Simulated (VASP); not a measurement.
KF: phonon calculation (part 1 of 3)

System: KF (Pm-3m, 2 atoms in the cell).
Method: Kohn-Sham DFT of a periodic cell, PBEsol, VASP PAW PBE potentials, recommended, no spin polarisation (VASP 6.6.1).

It belongs to a series of runs on one base structure; here: zone-centre phonons and field response at this volume.

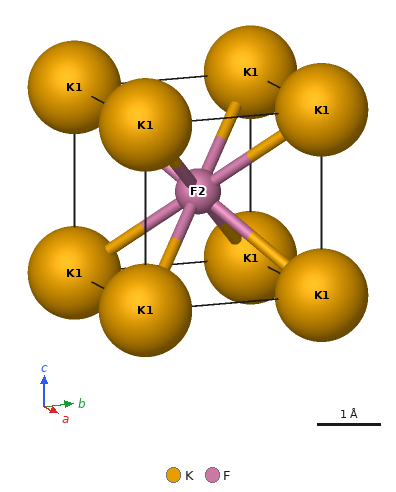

Figure 1. The structure (ball-and-stick view of the cell of the calculation, seen slightly off an axis; atoms are numbered from 1 in the order of the input).

**INCAR**
```
ALGO = Normal
EDIFF = 1E-8
ENCUT = 520
GGA = PS
IBRION = 8
ISIF = 2
ISMEAR = 0
LASPH = T
LCHARG = F
LEPSILON = T
LREAL = F
LWAVE = F
NELM = 100
NSW = 1
PREC = Accurate
SIGMA = 0.01
```

**KPOINTS**
```
k-points
0
Gamma
  8 8 8
```

**POSCAR**
```
KF
1.0
    3.0361000000      0.0000000000      0.0000000000
    0.0000000000      3.0361000000      0.0000000000
    0.0000000000      0.0000000000      3.0361000000
K F
1 1
Direct
    0.0000000000      0.0000000000      0.0000000000
    0.5000000000      0.5000000000      0.5000000000
```

Machine: 1 thread of Intel Xeon @ 2.90GHz (Ice Lake), 64 GiB of memory available, shared host.

Launch command:
```bash
cat potpaw_PBE.64/K_sv/POTCAR potpaw_PBE.64/F/POTCAR > POTCAR
mpirun -np 1 vasp_std > vasp.out
```

**OSZICAR**
```
N       E                     dE             d eps       ncg     rms          rms(c)
DAV:   1     0.113565570066E+03    0.11357E+03   -0.89342E+03   840   0.135E+03
DAV:   2    -0.517622118390E+01   -0.11874E+03   -0.10967E+03  1004   0.338E+02
DAV:   3    -0.921346078472E+01   -0.40372E+01   -0.40207E+01  1084   0.601E+01
DAV:   4    -0.930695468206E+01   -0.93494E-01   -0.93446E-01  1116   0.873E+00
DAV:   5    -0.930946317978E+01   -0.25085E-02   -0.25083E-02  1144   0.112E+00    0.604E+00
DAV:   6    -0.832220463225E+01    0.98726E+00   -0.30614E+00   904   0.181E+01    0.482E+00
DAV:   7    -0.828339011891E+01    0.38815E-01   -0.11921E-01  1100   0.322E+00    0.304E+00
DAV:   8    -0.826324879636E+01    0.20141E-01   -0.50982E-02   928   0.264E+00    0.242E-01
DAV:   9    -0.826338405121E+01   -0.13525E-03   -0.69166E-03  1080   0.804E-01    0.115E-01
DAV:  10    -0.826331752973E+01    0.66521E-04   -0.70462E-04   984   0.289E-01    0.588E-02
DAV:  11    -0.826337941788E+01   -0.61888E-04   -0.11798E-04  1020   0.109E-01    0.350E-02
DAV:  12    -0.826335411871E+01    0.25299E-04   -0.11721E-04   956   0.110E-01    0.698E-03
DAV:  13    -0.826335444665E+01   -0.32794E-06   -0.42997E-06  1072   0.202E-02    0.722E-03
DAV:  14    -0.826335303079E+01    0.14159E-05   -0.47862E-06   952   0.224E-02    0.315E-03
DAV:  15    -0.826335307876E+01   -0.47972E-07   -0.17396E-07  1028   0.468E-03    0.143E-03
DAV:  16    -0.826335312346E+01   -0.44701E-07   -0.28614E-08   976   0.186E-03    0.594E-04
DAV:  17    -0.826335314886E+01   -0.25395E-07   -0.79311E-09   564   0.105E-03    0.161E-04
DAV:  18    -0.826335315570E+01   -0.68462E-08   -0.20784E-09   544   0.428E-04
   1 F= -.82633532E+01 E0= -.82633532E+01  d E =-.117332-141
 Linear response reoptimize wavefunctions
DAV:   1    -0.826335316154E+01   -0.58321E-08   -0.11831E-09   784   0.291E-04
DAV:   2    -0.826335316158E+01   -0.45247E-10   -0.28539E-10   524   0.117E-04
 Linear response G [H, r] |phi>, progress :
  Direction:   1
       N       E                     dE             d eps       ncg     rms
RMM:   1    -0.462382896696E+02   -0.46238E+02    0.40112E+02  1523   0.115E+02
RMM:   2    -0.469937957633E+02   -0.75551E+00   -0.55842E+00  1402   0.211E+01
RMM:   3    -0.472740466742E+02   -0.28025E+00   -0.10003E+00  1707   0.531E+00
RMM:   4    -0.473160622639E+02   -0.42016E-01   -0.16184E-01  1731   0.159E+00
RMM:   5    -0.473239917652E+02   -0.79295E-02   -0.34262E-02  1770   0.690E-01
RMM:   6    -0.473257684645E+02   -0.17767E-02   -0.94351E-03  1663   0.312E-01
RMM:   7    -0.473261506550E+02   -0.38219E-03    0.15860E-03  1644   0.150E-01
RMM:   8    -0.473262581637E+02   -0.10751E-03   -0.35475E-03  1601   0.761E-02
RMM:   9    -0.473262879848E+02   -0.29821E-04   -0.36169E-04  1583   0.384E-02
RMM:  10    -0.473262954733E+02   -0.74885E-05   -0.33266E-04  1491   0.201E-02
RMM:  11    -0.473262973412E+02   -0.18679E-05   -0.17656E-04  1462   0.111E-02
RMM:  12    -0.473262980130E+02   -0.67186E-06   -0.48687E-04  1417   0.638E-03
RMM:  13    -0.473262981945E+02   -0.18140E-06   -0.25535E-04  1342   0.375E-03
RMM:  14    -0.473262982660E+02   -0.71508E-07   -0.37912E-07  1285   0.230E-03
RMM:  15    -0.473262982998E+02   -0.33816E-07    0.72932E-06  1184   0.147E-03
RMM:  16    -0.473262983057E+02   -0.58957E-08   -0.10368E-05  1105   0.103E-03
RMM:  17    -0.473262983172E+02   -0.11482E-07   -0.30583E-05  1016   0.772E-04
RMM:  18    -0.473262983061E+02    0.11016E-07    0.11091E-05   970   0.630E-04
RMM:  19    -0.473262983067E+02   -0.54600E-09   -0.68429E-06   924   0.545E-04
RMM:  20    -0.473262983019E+02    0.47579E-08   -0.86641E-06   884   0.498E-04
RMM:  21    -0.473262981802E+02    0.12176E-06   -0.83371E-06   840   0.466E-04
RMM:  22    -0.473262981816E+02   -0.13890E-08   -0.81326E-06   835   0.450E-04
RMM:  23    -0.473262981814E+02    0.16262E-09   -0.99135E-06   816   0.436E-04
RMM:  24    -0.473262981816E+02   -0.16465E-09   -0.77324E-06   791   0.430E-04
 Linear response G [H, r] |phi>, progress :
  Direction:   2
       N       E                     dE             d eps       ncg     rms
RMM:   1    -0.495221506339E+02   -0.49522E+02    0.36442E+02  1478   0.117E+02
RMM:   2    -0.510634349962E+02   -0.15413E+01   -0.56632E+00  1415   0.226E+01
RMM:   3    -0.513753940883E+02   -0.31196E+00   -0.12196E+00  1732   0.601E+00
RMM:   4    -0.514289838130E+02   -0.53590E-01   -0.25558E-01  1815   0.206E+00
RMM:   5    -0.514426560013E+02   -0.13672E-01   -0.79727E-02  1836   0.968E-01
RMM:   6    -0.514461093264E+02   -0.34533E-02   -0.20813E-02  1777   0.455E-01
RMM:   7    -0.514468633374E+02   -0.75401E-03   -0.59521E-03  1756   0.225E-01
RMM:   8    -0.514470552770E+02   -0.19194E-03   -0.32489E-03  1691   0.118E-01
RMM:   9    -0.514471008104E+02   -0.45533E-04    0.44384E-04  1678   0.574E-02
RMM:  10    -0.514471082211E+02   -0.74107E-05   -0.63514E-04  1625   0.297E-02
RMM:  11    -0.514471137881E+02   -0.55669E-05   -0.16514E-04  1594   0.161E-02
RMM:  12    -0.514471177121E+02   -0.39241E-05   -0.57500E-04  1529   0.893E-03
RMM:  13    -0.514471147515E+02    0.29606E-05   -0.98702E-05  1481   0.505E-03
RMM:  14    -0.514471145221E+02    0.22942E-06    0.68324E-05  1409   0.306E-03
RMM:  15    -0.514471146373E+02   -0.11526E-06    0.12088E-03  1304   0.192E-03
RMM:  16    -0.514471143693E+02    0.26801E-06    0.22914E-04  1225   0.131E-03
RMM:  17    -0.514471144584E+02   -0.89111E-07    0.37077E-04  1142   0.963E-04
RMM:  18    -0.514471141783E+02    0.28014E-06    0.24607E-04  1075   0.757E-04
RMM:  19    -0.514471142946E+02   -0.11628E-06    0.28784E-04  1038   0.650E-04
RMM:  20    -0.514471140358E+02    0.25876E-06    0.18781E-04   968   0.577E-04
RMM:  21    -0.514471141138E+02   -0.78011E-07    0.22217E-04   921   0.539E-04
RMM:  22    -0.514471138669E+02    0.24694E-06    0.16414E-04   900   0.514E-04
RMM:  23    -0.514471140219E+02   -0.15498E-06    0.20445E-04   854   0.498E-04
RMM:  24    -0.514471137764E+02    0.24549E-06    0.15436E-04   827   0.487E-04
RMM:  25    -0.514471139525E+02   -0.17611E-06    0.20388E-04   812   0.483E-04
 Linear response G [H, r] |phi>, progress :
  Direction:   3
       N       E                     dE             d eps       ncg     rms
RMM:   1    -0.536775942913E+02   -0.53678E+02    0.31437E+02  1465   0.113E+02
RMM:   2    -0.566598671529E+02   -0.29823E+01   -0.46323E+00  1370   0.208E+01
RMM:   3    -0.569189699910E+02   -0.25910E+00   -0.14628E+00  1671   0.590E+00
RMM:   4    -0.569738259526E+02   -0.54856E-01   -0.36412E-01  1716   0.201E+00
RMM:   5    -0.569921296789E+02   -0.18304E-01   -0.15191E-01  1736   0.103E+00
RMM:   6    -0.569978864957E+02   -0.57568E-02   -0.27530E-02  1660   0.434E-01
RMM:   7    -0.569989238734E+02   -0.10374E-02   -0.37446E-03  1551   0.197E-01
RMM:   8    -0.569990866781E+02   -0.16280E-03   -0.37994E-04  1480   0.992E-02
RMM:   9    -0.569991402058E+02   -0.53528E-04    0.25647E-04  1437   0.543E-02
RMM:  10    -0.569991511208E+02   -0.10915E-04    0.16372E-03  1377   0.276E-02
RMM:  11    -0.569991523325E+02   -0.12117E-05    0.96267E-04  1345   0.148E-02
RMM:  12    -0.569991529204E+02   -0.58793E-06   -0.13563E-04  1298   0.836E-03
RMM:  13    -0.569991516538E+02    0.12666E-05    0.39869E-04  1264   0.501E-03
RMM:  14    -0.569991547573E+02   -0.31035E-05    0.61220E-04  1179   0.299E-03
RMM:  15    -0.569991550911E+02   -0.33379E-06    0.88934E-04  1133   0.195E-03
RMM:  16    -0.569991554833E+02   -0.39221E-06    0.73747E-05  1034   0.133E-03
RMM:  17    -0.569991556479E+02   -0.16455E-06    0.20142E-04   954   0.968E-04
RMM:  18    -0.569991556406E+02    0.72484E-08    0.25696E-05   898   0.762E-04
RMM:  19    -0.569991555931E+02    0.47472E-07    0.32670E-04   862   0.645E-04
RMM:  20    -0.569991555031E+02    0.90024E-07    0.16005E-04   831   0.573E-04
RMM:  21    -0.569991555447E+02   -0.41638E-07    0.29215E-04   814   0.530E-04
RMM:  22    -0.569991555082E+02    0.36526E-07    0.14911E-04   795   0.498E-04
RMM:  23    -0.569991555590E+02   -0.50790E-07    0.34273E-04   782   0.485E-04
RMM:  24    -0.569991555330E+02    0.25976E-07    0.14437E-04   766   0.469E-04
RMM:  25    -0.569991555625E+02   -0.29476E-07    0.34023E-04   746   0.466E-04
 Linear response to external field (no local field effect), progress :
  Direction:   1
       N       E                     dE             d eps       ncg     rms          rms(c)
RMM:   1    -0.843971526563E-01   -0.84397E-01   -0.10980E-01  1719   0.279E+00
RMM:   2    -0.862126772387E-01   -0.18155E-02   -0.12876E-02  1600   0.598E-01
RMM:   3    -0.873824034683E-01   -0.11697E-02   -0.23647E-03  1761   0.209E-01
RMM:   4    -0.875902137147E-01   -0.20781E-03   -0.41114E-04  1777   0.798E-02
RMM:   5    -0.876193683702E-01   -0.29155E-04   -0.65554E-05  1668   0.328E-02
RMM:   6    -0.876245882898E-01   -0.52199E-05   -0.11524E-05  1575   0.134E-02
RMM:   7    -0.876254549343E-01   -0.86664E-06   -0.22209E-06  1479   0.592E-03
RMM:   8    -0.876256413928E-01   -0.18646E-06   -0.81879E-08  1500   0.279E-03
RMM:   9    -0.876256750272E-01   -0.33634E-07   -0.14904E-06  1402   0.114E-03
RMM:  10    -0.876256815839E-01   -0.65567E-08   -0.16810E-07  1373   0.516E-04
RMM:  11    -0.876256826800E-01   -0.10961E-08   -0.12678E-07  1269   0.242E-04
RMM:  12    -0.876256829706E-01   -0.29057E-09   -0.45036E-08  1137   0.126E-04
 Linear response to external field (no local field effect), progress :
  Direction:   2
       N       E                     dE             d eps       ncg     rms          rms(c)
RMM:   1    -0.104842116235E+00   -0.10484E+00   -0.15083E-01  1728   0.296E+00
RMM:   2    -0.106635642564E+00   -0.17935E-02   -0.16486E-02  1687   0.702E-01
RMM:   3    -0.108151177707E+00   -0.15155E-02   -0.29590E-03  1776   0.243E-01
RMM:   4    -0.108422285072E+00   -0.27111E-03   -0.44599E-04  1851   0.912E-02
RMM:   5    -0.108457178249E+00   -0.34893E-04   -0.71598E-05  1721   0.365E-02
RMM:   6    -0.108463177381E+00   -0.59991E-05   -0.12777E-05  1671   0.149E-02
RMM:   7    -0.108464159332E+00   -0.98195E-06   -0.24320E-06  1592   0.647E-03
RMM:   8    -0.108464359305E+00   -0.19997E-06    0.18705E-06  1631   0.301E-03
RMM:   9    -0.108464396754E+00   -0.37449E-07   -0.13323E-06  1505   0.123E-03
RMM:  10    -0.108464404024E+00   -0.72700E-08   -0.77778E-07  1471   0.566E-04
RMM:  11    -0.108464405494E+00   -0.14700E-08   -0.18528E-07  1388   0.269E-04
RMM:  12    -0.108464405491E+00    0.25122E-11   -0.35592E-08  1257   0.149E-04
 Linear response to external field (no local field effect), progress :
  Direction:   3
       N       E                     dE             d eps       ncg     rms          rms(c)
RMM:   1    -0.143077055461E+00   -0.14308E+00   -0.24667E-01  1640   0.315E+00
RMM:   2    -0.144772537330E+00   -0.16955E-02   -0.19168E-02  1591   0.692E-01
RMM:   3    -0.146165077766E+00   -0.13925E-02   -0.26454E-03  1676   0.205E-01
RMM:   4    -0.146396141153E+00   -0.23106E-03   -0.39145E-04  1724   0.741E-02
RMM:   5    -0.146424392437E+00   -0.28251E-04   -0.65234E-05  1523   0.288E-02
RMM:   6    -0.146429313143E+00   -0.49207E-05   -0.97361E-06  1402   0.115E-02
RMM:   7    -0.146430080477E+00   -0.76733E-06   -0.23121E-06  1295   0.487E-03
RMM:   8    -0.146430235249E+00   -0.15477E-06    0.42151E-07  1326   0.229E-03
RMM:   9    -0.146430263363E+00   -0.28114E-07   -0.12455E-06  1263   0.935E-04
RMM:  10    -0.146430268597E+00   -0.52342E-08   -0.29818E-07  1179   0.431E-04
RMM:  11    -0.146430269837E+00   -0.12392E-08   -0.16848E-07  1111   0.221E-04
RMM:  12    -0.146430269862E+00   -0.25009E-10   -0.58974E-08   995   0.124E-04
 Linear response to external field, progress :
  Direction:   1
       N       E                     dE             d eps       ncg     rms          rms(c)
RMM:   1    -0.110776814518E+00   -0.11078E+00   -0.16914E-01  3599   0.297E+00
RMM:   2    -0.112550295279E+00   -0.17735E-02   -0.16273E-02  3403   0.664E-01    0.652E-01
RMM:   3    -0.105926747014E+00    0.66235E-02   -0.12278E-02  3114   0.826E-01    0.320E-01
RMM:   4    -0.108949767677E+00   -0.30230E-02   -0.47612E-03  3141   0.570E-01    0.115E-01
RMM:   5    -0.112103118916E+00   -0.31534E-02   -0.10639E-03  3518   0.225E-01    0.203E-02
RMM:   6    -0.112291140070E+00   -0.18802E-03   -0.13879E-04  3736   0.638E-02    0.172E-02
RMM:   7    -0.112539693064E+00   -0.24855E-03   -0.32058E-05  3563   0.315E-02    0.352E-03
RMM:   8    -0.112494219418E+00    0.45474E-04   -0.80602E-06  3677   0.142E-02    0.772E-04
RMM:   9    -0.112500670375E+00   -0.64510E-05   -0.13229E-05  3979   0.610E-03    0.627E-04
RMM:  10    -0.112501972346E+00   -0.13020E-05   -0.81613E-06  3811   0.256E-03    0.623E-04
RMM:  11    -0.112505901464E+00   -0.39291E-05   -0.42373E-07  3619   0.132E-03    0.232E-04
RMM:  12    -0.112505461630E+00    0.43983E-06    0.43039E-08  3314   0.578E-04    0.208E-04
RMM:  13    -0.112505021174E+00    0.44046E-06   -0.11216E-07  2894   0.298E-04    0.913E-05
RMM:  14    -0.112505010335E+00    0.10839E-07   -0.15813E-07  2343   0.163E-04    0.776E-05
RMM:  15    -0.112504836267E+00    0.17407E-06    0.69268E-08  2080   0.110E-04    0.448E-05
RMM:  16    -0.112504196098E+00    0.64017E-06    0.25896E-08  2626   0.117E-04    0.900E-05
RMM:  17    -0.112503892928E+00    0.30317E-06    0.13312E-08  1895   0.836E-05    0.149E-04
RMM:  18    -0.112503975246E+00   -0.82319E-07    0.14346E-08  1352   0.696E-05    0.136E-04
RMM:  19    -0.112504372343E+00   -0.39710E-06    0.17022E-08  1370   0.647E-05    0.624E-05
RMM:  20    -0.112504667950E+00   -0.29561E-06    0.18355E-08  1463   0.736E-05    0.116E-05
RMM:  21    -0.112504762661E+00   -0.94711E-07    0.19016E-08  1144   0.690E-05    0.267E-06
 Linear response to external field, progress :
  Direction:   2
       N       E                     dE             d eps       ncg     rms          rms(c)
RMM:   1    -0.110760247803E+00   -0.11076E+00   -0.16898E-01  3600   0.297E+00
RMM:   2    -0.112544972851E+00   -0.17847E-02   -0.16200E-02  3404   0.664E-01    0.652E-01
RMM:   3    -0.105926599656E+00    0.66184E-02   -0.12258E-02  3112   0.825E-01    0.320E-01
RMM:   4    -0.108949703658E+00   -0.30231E-02   -0.47537E-03  3142   0.570E-01    0.115E-01
RMM:   5    -0.112104232821E+00   -0.31545E-02   -0.10630E-03  3517   0.225E-01    0.203E-02
```

The PBEsol phonon run behind this took 2.9 min (wall time) on one MPI rank of Intel Xeon Platinum 8375C (Ice Lake). The machine was shared with other jobs.
